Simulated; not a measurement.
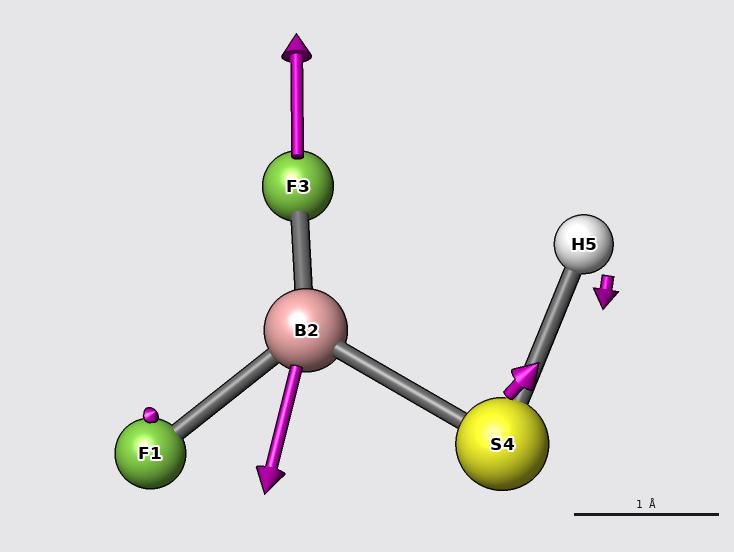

Arrows show the forces on the atoms, 0.1 Å of arrow for 1 eV/Å; forces under a tenth of the largest aren't drawn. Level of theory: PBE-D4/def2-TZVPP.

Q: Along which bond is the force strongest?

A: B2–F3, now 1.186 Å: the forces push its atoms apart, so a first step downhill lengthens it.

List the force components in the frame of the picture (x right, y up, z towards the viewer), in eV/Å.

```
atom     Fx     Fy     Fz
  F1   0.52   0.44   0.77
  B2  −2.25  −8.98   2.07
  F3  −0.09   8.64  −4.16
  S4   2.19   2.34   1.28
  H5  −0.37  −2.45   0.05
```

Time and hardware: the PBE-D4/def2-TZVPP run behind this (5 atoms in its input) needed 0.75 s of wall time on 4 threads (processor not recorded). The program was a development build.
